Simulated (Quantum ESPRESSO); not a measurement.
# Ge$_{2}$Sb$_{2}$Te$_{5}$: relaxation of cell and atoms (part 1 of 2)

System: Ge$_{2}$Sb$_{2}$Te$_{5}$ (9 atoms in the cell).
Method: Kohn-Sham DFT of a periodic cell, PBE, SSSP 1.3 efficiency PBE, no spin polarisation (Quantum ESPRESSO 7.5).

The structure was built on a prototype by a generator; it need not be a known phase.

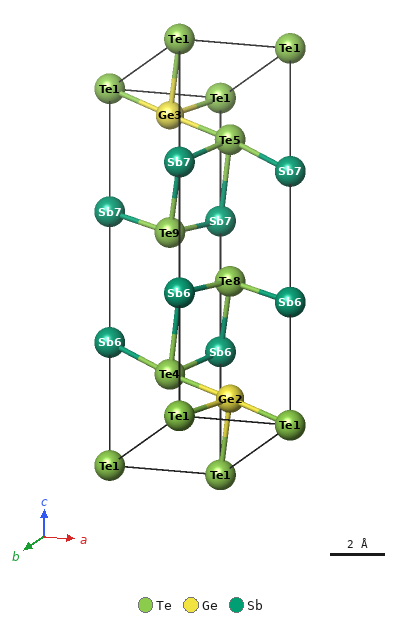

Figure 1. The input geometry (ball-and-stick view of the cell of the calculation, seen at an oblique angle; atoms are numbered from 1 in the order of the input). An atom can appear more than once, as a periodic image. Near neighbours in the periodic cell (some may lie outside the picture): Te has 6 Ge at 3.05 Å; Ge has 6 Te at 2.99 to 3.05 Å; Te has 3 Ge at 2.99 Å and 3 Sb at 3.20 Å; Sb has 6 Te at 2.90 to 3.20 Å; Te has 3 Sb at 2.90 Å.

The input:
```
&CONTROL
  calculation = 'vc-relax'
  prefix = 'pwscf'
  outdir = './tmp'
  pseudo_dir = './pseudo'
  tprnfor = .true.
  tstress = .true.
  disk_io = 'low'
  nstep = 40
  forc_conv_thr = 0.0004
  etot_conv_thr = 1d-05
/
&SYSTEM
  ibrav = 0
  nat = 9
  ntyp = 3
  ecutwfc = 55
  ecutrho = 440
  nbnd = 57
  occupations = 'smearing'
  smearing = 'gaussian'
  degauss = 0.00367493
/
&ELECTRONS
  conv_thr = 1.8d-09
  electron_maxstep = 120
  mixing_beta = 0.5
/
&IONS
  ion_dynamics = 'bfgs'
/
&CELL
  cell_dynamics = 'bfgs'
  press = 0
  press_conv_thr = 0.3
/
ATOMIC_SPECIES
Te   127.6000 Te_pbe_v1.uspp.F.UPF
Ge    72.6300 ge_pbe_v1.4.uspp.F.UPF
Sb   121.7600 sb_pbe_v1.4.uspp.F.UPF
CELL_PARAMETERS angstrom
   4.2250000000    0.0000000000    0.0000000000
  -2.1125000000    3.6589573310    0.0000000000
   0.0000000000    0.0000000000   17.2400000000
ATOMIC_POSITIONS crystal
Te     0.0000000000    0.0000000000    0.0000000000
Ge     0.6666666667    0.3333333333    0.1061000000
Ge     0.3333333333    0.6666666667    0.8939000000
Te     0.3333333333    0.6666666667    0.2065000000
Te     0.6666666667    0.3333333333    0.7935000000
Sb     0.0000000000    0.0000000000    0.3265000000
Sb     0.0000000000    0.0000000000    0.6735000000
Te     0.6666666667    0.3333333333    0.4173000000
Te     0.3333333333    0.6666666667    0.5827000000
K_POINTS automatic
9 9 2 0 0 0
```

Command:
```bash
OMP_NUM_THREADS=1 mpirun -n 4 pw.x -nk 2 -in pw.in > pw.out
```

What the program printed:
```
This program is part of the open-source Quantum ESPRESSO suite
     for quantum simulation of materials; please cite
         "P. Giannozzi et al., J. Phys.:Condens. Matter 21 395502 (2009);
         "P. Giannozzi et al., J. Phys.:Condens. Matter 29 465901 (2017);
         "P. Giannozzi et al., J. Chem. Phys. 152 154105 (2020);
          URL
     in publications or presentations arising from this work. More details at

     Message from routine setup:
     using ibrav=0 with symmetry is DISCOURAGED, use correct ibrav instead

     K-points division:     npool     =       2
     Subspace diagonalization in iterative solution of the eigenvalue problem:
     a serial algorithm will be used

     --------------------
     sticks:   dense  smooth     PW     G-vecs:    dense   smooth      PW
     Min         972     477    141               140172    49575    7595
     Max         973     478    142               140173    49596    7602
     Sum        1945     955    283               280345    99171   15197

     Using Slab Decomposition

     bravais-lattice index     =            0
     lattice parameter (alat)  =       7.9841  a.u.
     unit-cell volume          =    1798.5310 (a.u.)^3
     number of atoms/cell      =            9
     number of atomic types    =            3
     number of electrons       =        88.00
     number of Kohn-Sham states=           57
     kinetic-energy cutoff     =      55.0000  Ry
     charge density cutoff     =     440.0000  Ry
     scf convergence threshold =      1.8E-09
     mixing beta               =       0.5000
     number of iterations used =            8  plain     mixing
     energy convergence thresh.=      1.0E-05
     force convergence thresh. =      4.0E-04
     press convergence thresh. =      3.0E-01
     Exchange-correlation=  SLA  PW   PBX  PBC
                           (   1   4   3   4   0   0   0)
     nstep                     =           40

     celldm(1)=   7.984093  celldm(2)=   0.000000  celldm(3)=   0.000000
     celldm(4)=   0.000000  celldm(5)=   0.000000  celldm(6)=   0.000000

     crystal axes: (cart. coord. in units of alat)
               a(1) = (   1.000000   0.000000   0.000000 )
               a(2) = (  -0.500000   0.866025   0.000000 )
               a(3) = (   0.000000   0.000000   4.080473 )

     reciprocal axes: (cart. coord. in units 2 pi/alat)
               b(1) = (  1.000000  0.577350 -0.000000 )
               b(2) = (  0.000000  1.154701  0.000000 )
               b(3) = (  0.000000 -0.000000  0.245070 )

     PseudoPot. # 1 for Te read from file:
     Te_pbe_v1.uspp.F.UPF
     Pseudo is Ultrasoft + core correction, Zval =  6.0
     Generated by new atomic code, or converted to UPF format
     Using radial grid of  891 points,  5 beta functions with:
                l(1) =   0
                l(2) =   0
                l(3) =   1
                l(4) =   1
                l(5) =   2
     Q(r) pseudized with  6 coefficients,  rinner =    1.800   1.800   1.800
                                                       1.800   1.800

     PseudoPot. # 2 for Ge read from file:
     ge_pbe_v1.4.uspp.F.UPF
     Pseudo is Ultrasoft + core correction, Zval = 14.0
     Generated by new atomic code, or converted to UPF format
     Using radial grid of  873 points,  6 beta functions with:
                l(1) =   0
                l(2) =   0
                l(3) =   1
                l(4) =   1
                l(5) =   2
                l(6) =   2
     Q(r) pseudized with  8 coefficients,  rinner =    1.400   1.400   1.400
                                                       1.400   1.400

     PseudoPot. # 3 for Sb read from file:
     sb_pbe_v1.4.uspp.F.UPF
     Pseudo is Ultrasoft + core correction, Zval = 15.0
     Generated by new atomic code, or converted to UPF format
     Using radial grid of  891 points,  6 beta functions with:
                l(1) =   0
                l(2) =   0
                l(3) =   1
                l(4) =   1
                l(5) =   2
                l(6) =   2
     Q(r) pseudized with  8 coefficients,  rinner =    1.350   1.350   1.350
                                                       1.350   1.350

     atomic species   valence    mass     pseudopotential
     Te                6.00   127.60000     Te( 1.00)
     Ge               14.00    72.63000     Ge( 1.00)
     Sb               15.00   121.76000     Sb( 1.00)

     12 Sym. Ops., with inversion, found

   Cartesian axes

     site n.     atom                  positions (alat units)
         1        Te     tau(   1) = (   0.0000000   0.0000000   0.0000000  )
         2        Ge     tau(   2) = (   0.5000000   0.2886751   0.4329382  )
         3        Ge     tau(   3) = (  -0.0000000   0.5773503   3.6475351  )
         4        Te     tau(   4) = (  -0.0000000   0.5773503   0.8426178  )
         5        Te     tau(   5) = (   0.5000000   0.2886751   3.2378556  )
         6        Sb     tau(   6) = (   0.0000000   0.0000000   1.3322746  )
         7        Sb     tau(   7) = (   0.0000000   0.0000000   2.7481988  )
         8        Te     tau(   8) = (   0.5000000   0.2886751   1.7027815  )
         9        Te     tau(   9) = (  -0.0000000   0.5773503   2.3776918  )

     number of k points=    24  Gaussian smearing, width (Ry)=  0.0037
                       cart. coord. in units 2pi/alat
        k(    1) = (   0.0000000   0.0000000   0.0000000), wk =   0.0123457
        k(    2) = (   0.0000000   0.0000000  -0.1225348), wk =   0.0123457
        k(    3) = (   0.0000000   0.1283001   0.0000000), wk =   0.0740741
        k(    4) = (   0.0000000   0.1283001  -0.1225348), wk =   0.0740741
        k(    5) = (   0.0000000   0.2566001   0.0000000), wk =   0.0740741
        k(    6) = (   0.0000000   0.2566001  -0.1225348), wk =   0.0740741
        k(    7) = (   0.0000000   0.3849002   0.0000000), wk =   0.0740741
        k(    8) = (   0.0000000   0.3849002  -0.1225348), wk =   0.0740741
        k(    9) = (   0.0000000   0.5132002   0.0000000), wk =   0.0740741
        k(   10) = (   0.0000000   0.5132002  -0.1225348), wk =   0.0740741
        k(   11) = (   0.1111111   0.1924501   0.0000000), wk =   0.0740741
        k(   12) = (   0.1111111   0.1924501  -0.1225348), wk =   0.0740741
        k(   13) = (   0.1111111   0.3207501   0.0000000), wk =   0.1481481
        k(   14) = (   0.1111111   0.3207501  -0.1225348), wk =   0.1481481
        k(   15) = (   0.1111111   0.4490502   0.0000000), wk =   0.1481481
        k(   16) = (   0.1111111   0.4490502  -0.1225348), wk =   0.1481481
        k(   17) = (   0.1111111   0.5773503   0.0000000), wk =   0.0740741
        k(   18) = (   0.1111111   0.5773503  -0.1225348), wk =   0.0740741
        k(   19) = (   0.2222222   0.3849002   0.0000000), wk =   0.0740741
        k(   20) = (   0.2222222   0.3849002  -0.1225348), wk =   0.0740741
        k(   21) = (   0.2222222   0.5132002   0.0000000), wk =   0.1481481
        k(   22) = (   0.2222222   0.5132002  -0.1225348), wk =   0.1481481
        k(   23) = (   0.3333333   0.5773503   0.0000000), wk =   0.0246914
        k(   24) = (   0.3333333   0.5773503  -0.1225348), wk =   0.0246914

     Dense  grid:   280345 G-vectors     FFT dimensions: (  54,  54, 225)

     Smooth grid:    99171 G-vectors     FFT dimensions: (  40,  40, 160)

     Initial potential from superposition of free atoms

     starting charge      85.9971, renormalised to      88.0000
     Starting wfcs are   56 randomized atomic wfcs +    1 random wfcs

     Self-consistent Calculation

     iteration #  1     ecut=    55.00 Ry     beta= 0.50
     Davidson diagonalization with overlap
     ethr =  1.00E-02,  avg # of iterations =  8.0

     total energy              =    -791.83678587 Ry
     estimated scf accuracy    <     199.38830544 Ry

     iteration #  2     ecut=    55.00 Ry     beta= 0.50
     Davidson diagonalization with overlap
     c_bands:  1 eigenvalues not converged
     c_bands:  1 eigenvalues not converged
     c_bands:  2 eigenvalues not converged
     c_bands:  1 eigenvalues not converged
     ethr =  1.00E-02,  avg # of iterations = 18.2

     total energy              =    -855.71817039 Ry
     estimated scf accuracy    <    2939.31416346 Ry

     iteration #  3     ecut=    55.00 Ry     beta= 0.50
     Davidson diagonalization with overlap
     ethr =  1.00E-02,  avg # of iterations = 10.2

     total energy              =    -934.44275983 Ry
     estimated scf accuracy    <     300.87518933 Ry

     iteration #  4     ecut=    55.00 Ry     beta= 0.50
     Davidson diagonalization with overlap
     ethr =  1.00E-02,  avg # of iterations =  4.9

     total energy              =    -929.09089343 Ry
     estimated scf accuracy    <     158.76168839 Ry

     iteration #  5     ecut=    55.00 Ry     beta= 0.50
     Davidson diagonalization with overlap
     ethr =  1.00E-02,  avg # of iterations =  3.7

     total energy              =    -931.06527768 Ry
     estimated scf accuracy    <      30.03864671 Ry

     iteration #  6     ecut=    55.00 Ry     beta= 0.50
     Davidson diagonalization with overlap
     ethr =  1.00E-02,  avg # of iterations =  1.2

     total energy              =    -927.80095229 Ry
     estimated scf accuracy    <      34.68862619 Ry

     iteration #  7     ecut=    55.00 Ry     beta= 0.50
     Davidson diagonalization with overlap
     ethr =  1.00E-02,  avg # of iterations =  3.2

     total energy              =    -929.79653653 Ry
     estimated scf accuracy    <       0.45471830 Ry

     iteration #  8     ecut=    55.00 Ry     beta= 0.50
     Davidson diagonalization with overlap
     ethr =  5.17E-04,  avg # of iterations =  5.9

     total energy              =    -929.71900669 Ry
     estimated scf accuracy    <       0.58180242 Ry

     iteration #  9     ecut=    55.00 Ry     beta= 0.50
     Davidson diagonalization with overlap
     ethr =  5.17E-04,  avg # of iterations =  2.0

     total energy              =    -929.79310286 Ry
     estimated scf accuracy    <       0.23136715 Ry

     iteration # 10     ecut=    55.00 Ry     beta= 0.50
     Davidson diagonalization with overlap
     ethr =  2.63E-04,  avg # of iterations =  3.0

     total energy              =    -929.73977881 Ry
     estimated scf accuracy    <       0.88723269 Ry

[... 252 further cycles ...]
     iteration # 12     ecut=    55.00 Ry     beta= 0.50
     Davidson diagonalization with overlap
     ethr =  2.11E-05,  avg # of iterations =  9.3

     total energy              =    -929.76175923 Ry
     estimated scf accuracy    <       0.13112925 Ry

     iteration # 13     ecut=    55.00 Ry     beta= 0.50
     Davidson diagonalization with overlap
     ethr =  2.11E-05,  avg # of iterations =  5.0

     total energy              =    -929.77339318 Ry
     estimated scf accuracy    <       0.00661320 Ry

     iteration # 14     ecut=    55.00 Ry     beta= 0.50
     Davidson diagonalization with overlap
     ethr =  7.51E-06,  avg # of iterations =  1.2

     total energy              =    -929.77372888 Ry
     estimated scf accuracy    <       0.00017582 Ry

     iteration # 15     ecut=    55.00 Ry     beta= 0.50
     Davidson diagonalization with overlap
     ethr =  2.00E-07,  avg # of iterations =  3.2

     total energy              =    -929.77376378 Ry
     estimated scf accuracy    <       0.00003698 Ry

     iteration # 16     ecut=    55.00 Ry     beta= 0.50
     Davidson diagonalization with overlap
     ethr =  4.20E-08,  avg # of iterations =  1.5

     total energy              =    -929.77376379 Ry
     estimated scf accuracy    <       0.00000932 Ry

     iteration # 17     ecut=    55.00 Ry     beta= 0.50
     Davidson diagonalization with overlap
     ethr =  1.06E-08,  avg # of iterations =  1.9

     total energy              =    -929.77376467 Ry
     estimated scf accuracy    <       0.00000035 Ry

     iteration # 18     ecut=    55.00 Ry     beta= 0.50
     Davidson diagonalization with overlap
     ethr =  4.03E-10,  avg # of iterations =  4.0

     total energy              =    -929.77376482 Ry
     estimated scf accuracy    <       0.00000016 Ry

     iteration # 19     ecut=    55.00 Ry     beta= 0.50
     Davidson diagonalization with overlap
     ethr =  1.76E-10,  avg # of iterations =  1.1

     total energy              =    -929.77376484 Ry
     estimated scf accuracy    <          1.3E-09 Ry

     iteration # 20     ecut=    55.00 Ry     beta= 0.50
     Davidson diagonalization with overlap
     ethr =  1.53E-12,  avg # of iterations =  4.0

     total energy              =    -929.77376484 Ry
     estimated scf accuracy    <          6.6E-11 Ry

     iteration # 21     ecut=    55.00 Ry     beta= 0.50
     Davidson diagonalization with overlap
     ethr =  1.00E-13,  avg # of iterations =  2.5

     End of self-consistent calculation

          k = 0.0000 0.0000 0.0000 ( 13099 PWs)   bands (ev):

   -22.5352 -22.5352 -22.5352 -22.5352 -22.5328 -22.5328 -22.5306 -22.5306
   -22.5306 -22.5306 -17.7525 -17.7525 -17.7519 -17.7519 -17.7478 -17.7476
   -17.7469 -17.7469 -17.7459 -17.7459  -5.8458  -5.6548  -5.2857  -4.5774
    -4.1779  -1.4886  -1.2118   0.2293   1.4111   4.6345   5.2225   5.2225
     5.2618   5.2742   5.2742   5.5643   5.5643   5.7244   5.7244   5.9377
     5.9377   6.1112   6.3888   7.0309   7.5257   7.5422   7.5422   8.0927
     8.0927   8.1405   8.7550   8.7550   8.9034   9.9829  10.0391  10.0391
    12.0961

          k =-0.0000-0.0000-0.1206 ( 13038 PWs)   bands (ev):

   -22.5352 -22.5352 -22.5352 -22.5352 -22.5328 -22.5328 -22.5306 -22.5306
   -22.5306 -22.5306 -17.7525 -17.7525 -17.7519 -17.7519 -17.7478 -17.7476
   -17.7469 -17.7469 -17.7459 -17.7459  -5.7892  -5.7541  -5.1781  -4.7212
    -4.0817  -1.7070  -0.8829   0.0265   1.5069   4.5069   5.2269   5.2269
     5.2691   5.2691   5.5192   5.5481   5.5481   5.7841   5.7841   5.8594
     5.8884   5.8884   6.5495   6.9128   7.6529   7.6529   7.6640   7.9069
     7.9069   8.0350   8.8790   8.8790   8.9291   9.9845   9.9845   9.9927
    12.1606

          k = 0.0000 0.1263 0.0000 ( 13063 PWs)   bands (ev):

   -22.5352 -22.5352 -22.5346 -22.5346 -22.5326 -22.5325 -22.5309 -22.5309
   -22.5306 -22.5306 -17.7528 -17.7524 -17.7521 -17.7518 -17.7477 -17.7475
   -17.7468 -17.7467 -17.7460 -17.7458  -5.7370  -5.5482  -5.1863  -4.4967
    -4.1140  -1.4581  -1.2296   0.0820   1.1399   4.1397   4.4082   4.4938
     4.8827   4.8977   4.9198   5.0701   5.3512   5.5516   5.7083   6.0341
     6.0873   6.2006   6.5758   6.8586   7.7613   7.8291   8.0052   8.0980
     8.2671   8.5762   9.0721   9.0836   9.3533  10.1497  10.1555  10.3996
    11.6930

          k = 0.0000 0.1263-0.1206 ( 13036 PWs)   bands (ev):

   -22.5352 -22.5352 -22.5346 -22.5346 -22.5326 -22.5325 -22.5309 -22.5309
   -22.5306 -22.5306 -17.7528 -17.7524 -17.7521 -17.7518 -17.7477 -17.7475
   -17.7468 -17.7467 -17.7460 -17.7458  -5.6805  -5.6470  -5.0795  -4.6377
    -4.0219  -1.6639  -0.9376  -0.0670   1.1914   4.1608   4.3419   4.5312
     4.8461   4.9216   4.9834   5.1712   5.2852   5.3244   5.7857   6.0495
     6.0948   6.2676   6.6685   6.7534   7.7194   7.7307   8.0953   8.2463
     8.2827   8.5029   8.9421   9.0661   9.4254  10.1508  10.2070  10.3726
    11.7134

          k = 0.0000 0.2525 0.0000 ( 13011 PWs)   bands (ev):
```

The PBE cell relaxation behind this (9 atoms in its input) took 36 min on 4 MPI ranks of Intel Xeon 6975P-C (Granite Rapids). The host was shared with other jobs, which can slow a run.
